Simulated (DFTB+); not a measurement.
# Single-point calculation, with input and output: C₄H₈B

System: C₄H₈B, multiplicity 2.
Method: GFN2-xTB, R-SCC, dispersion built in (DFTB+ 25.1).

The geometry comes from this level: GFN2-xTB.

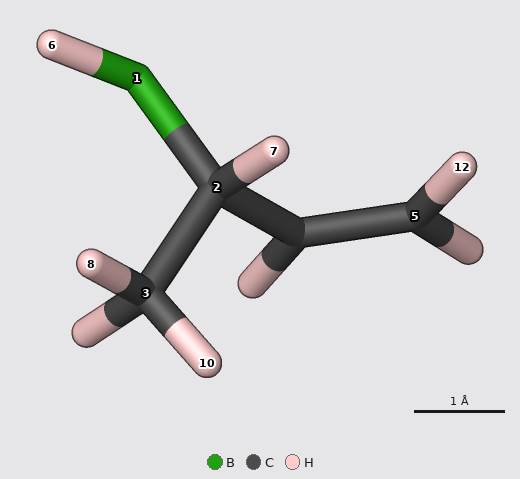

The structure (stick view, seen at a tilt; atoms are numbered from 1 in the order of the input). Bond lengths as drawn: B–C 1.56 Å, B–H 1.16 Å, C–C 1.32 to 1.54 Å and C–H 1.08 to 1.10 Å.

### Input file (dftb_in.hsd)
```
Geometry = GenFormat {
  <<< "start.gen"
}
Hamiltonian = xTB {
  Method = "GFN2-xTB"
  MaxSCCIterations = 100
  Mixer = Anderson {
    MixingParameter = 0.05
  }
  Filling = Fermi {
    Temperature [Kelvin] = 300
  }
  SpinPolarisation = Colinear {
    UnpairedElectrons = 1
  }
  SpinConstants {
    ShellResolvedSpin = No
    B = 0.0
    C = 0.0
    H = 0.0
  }
}
Options {
  WriteResultsTag = Yes
}
ParserOptions {
  ParserVersion = 14
}
```

### File start.gen
```
13 C
B C H
   1  1     -0.122180      1.252650      1.496910
   2  2     -0.123090      0.071050      0.478790
   3  2     -1.528670     -0.333110     -0.017100
   4  2      0.786980      0.254340     -0.703410
   5  2      1.942770     -0.359660     -0.874740
   6  3     -0.928950      1.464690      2.308610
   7  3      0.274010     -0.769610      1.071660
   8  3     -2.186150     -0.542870      0.823330
   9  3     -1.966890      0.471360     -0.603960
  10  3     -1.468730     -1.221680     -0.644100
  11  3      0.431640      0.957960     -1.445730
  12  3      2.323960     -1.067040     -0.155420
  13  3      2.565300     -0.178080     -1.734860
```

Run as:
```bash
dftb+ > run.log
```

### The program's output
```
|  DFTB+ development version (commit: a23bfb2)

Reading input file 'dftb_in.hsd'
Parser version: 14

--------------------------------------------------------------------------------

Processed input in HSD format written to 'dftb_pin.hsd'

Starting initialization...
--------------------------------------------------------------------------------
OpenMP threads:              1
Chosen random seed:          427293223
Current stacksize:           unlimited
Mode:                        Static calculation
Self consistent charges:     Yes
SCC-tolerance:                 0.100000E-04
Max. scc iterations:                    100
Shell resolved Hubbard:      Yes
Spin polarisation:           Yes
Nr. of up electrons:            14.000000
Nr. of down electrons:          13.000000
Periodic boundaries:         No
Electronic solver:           Relatively robust
Mixer:                       Anderson mixer
Mixing parameter:                  0.050000
Nr. of chrg. vectors to mix:              4
Max. SCC-cycles:                        100
tblite library version:      0.3.0
-> parametrization:          GFN2-xTB
-> repulsion:                Yes
-> dispersion:               Yes
-> halogen bonding:          No
-> electrostatics:           Yes
   -> isotropic:             Yes
   -> anisotropic:           Yes
   -> third-order:           Yes
Electronic temperature:              0.950045E-03 H      0.258520E-01 eV
Initial charges:             Set automatically (system chrg:   0.000E+00)
Included shells:             B:  s, p
                             C:  s, p
                             H:  s
Spin coupling constants:     B   1(s)-1(s):   0.000000E+00
                             B   1(s)-2(p):   0.000000E+00
                             B   2(p)-1(s):   0.000000E+00
                             B   2(p)-2(p):   0.000000E+00
                             C   1(s)-1(s):   0.000000E+00
                             C   1(s)-2(p):   0.000000E+00
                             C   2(p)-1(s):   0.000000E+00
                             C   2(p)-2(p):   0.000000E+00
                             H   1(s)-1(s):   0.000000E+00
Extra options:
                             Mulliken analysis

--------------------------------------------------------------------------------

***  Geometry step: 0

 iSCC Total electronic   Diff electronic      SCC error
    1   -0.13927417E+02    0.00000000E+00    0.95937496E+00
    2   -0.13299613E+02   -0.13927417E+02    0.79221832E+00
    3   -0.13529588E+02    0.62780426E+00    0.55316178E+00
    4   -0.13725367E+02   -0.22997534E+00    0.31912069E+00
    5   -0.13892732E+02   -0.19577876E+00    0.18467045E+00
    6   -0.13943039E+02   -0.16736445E+00    0.65515192E-01
    7   -0.13943119E+02   -0.50307472E-01    0.94419508E-01
    8   -0.13944239E+02   -0.80399437E-04    0.59550907E-01
    9   -0.13944931E+02   -0.11196149E-02    0.44811035E-01
   10   -0.13945954E+02   -0.69163531E-03    0.30060949E-01
   11   -0.13945988E+02   -0.10232162E-02    0.26704804E-01
   12   -0.13946096E+02   -0.34323074E-04    0.83184285E-02
   13   -0.13946118E+02   -0.10775883E-03    0.76445207E-02
   14   -0.13946176E+02   -0.21628276E-04    0.55195069E-02
   15   -0.13946176E+02   -0.58290695E-04    0.50932768E-02
   16   -0.13946173E+02   -0.44011178E-06    0.40211877E-02
   17   -0.13946168E+02    0.30983330E-05    0.23070719E-02
   18   -0.13946163E+02    0.52291827E-05    0.21251178E-02
   19   -0.13946156E+02    0.45708351E-05    0.20681663E-02
   20   -0.13946138E+02    0.74823598E-05    0.13133919E-02
   21   -0.13946134E+02    0.18038802E-04    0.11759061E-02
   22   -0.13946122E+02    0.39632022E-05    0.10641166E-02
   23   -0.13946121E+02    0.11630382E-04    0.97988528E-03
   24   -0.13946117E+02    0.12264071E-05    0.67795963E-03
   25   -0.13946114E+02    0.39395142E-05    0.53321502E-03
   26   -0.13946112E+02    0.27905999E-05    0.52864209E-03
   27   -0.13946111E+02    0.20503976E-05    0.49118114E-03
   28   -0.13946111E+02    0.11435260E-05    0.32945404E-03
   29   -0.13946111E+02    0.57392464E-06    0.27309942E-03
   30   -0.13946112E+02   -0.11670345E-06    0.11251130E-03
   31   -0.13946112E+02   -0.14288310E-05    0.11330919E-03
   32   -0.13946114E+02   -0.31791795E-06    0.10998649E-03
   33   -0.13946114E+02   -0.10100457E-05    0.12147666E-03
   34   -0.13946114E+02   -0.42361494E-06    0.12668901E-03
   35   -0.13946115E+02   -0.41052507E-06    0.11394829E-03
   36   -0.13946115E+02   -0.58923090E-06    0.97073272E-04
   37   -0.13946116E+02   -0.36864506E-06    0.78482393E-04
   38   -0.13946116E+02   -0.31642234E-06    0.46430110E-04
   39   -0.13946116E+02   -0.53619363E-06    0.43596274E-04
   40   -0.13946116E+02   -0.67249625E-07    0.28124983E-04
   41   -0.13946116E+02   -0.12702347E-06    0.24927307E-04
   42   -0.13946116E+02   -0.18456126E-07    0.19658292E-04
   43   -0.13946116E+02   -0.16326194E-07    0.15076501E-04
   44   -0.13946116E+02    0.31892506E-07    0.11341313E-04
   45   -0.13946116E+02    0.41850058E-07    0.12439334E-04
   46   -0.13946116E+02    0.72685291E-07    0.14305575E-04
   47   -0.13946116E+02    0.84758572E-07    0.14007723E-04
   48   -0.13946116E+02    0.31723628E-07    0.96295560E-05

Total Energy:                      -13.7252143815 H         -373.4821 eV
Extrapolated to 0K:                -13.7252143815 H         -373.4821 eV
Total Mermin free energy:          -13.7252143816 H         -373.4821 eV
Force related energy:              -13.7252143816 H         -373.4821 eV

--------------------------------------------------------------------------------
--------------------------------------------------------------------------------
SCC                                    +       0.03 ( 96.4%)       0.04 ( 97.4%)
--------------------------------------------------------------------------------
Missing                                +       0.00 (  3.6%)       0.00 (  2.6%)
Total                                  =       0.04 (100.0%)       0.04 (100.0%)
--------------------------------------------------------------------------------
```

### Summary

| quantity | value |
| --- | --- |
| outcome | converged |
| Mermin free energy | −13.725214 hartree |
| basis functions | 28 |
| dipole moment | 0.64 D |
| hardware | 1 thread of Intel Xeon (Granite Rapids), 32 GiB of memory available, shared host |
| peak memory | 0.071 GiB |

### Remarks

Settings noted for this run: mixer_damping. Further notes kept with the run: no spin polarisation.

Cost: the DFTB+ run behind this (13 atoms in its input) took 0.08 s (wall time) on one thread of Intel Xeon 6975P-C (Granite Rapids). The machine was shared with other jobs.
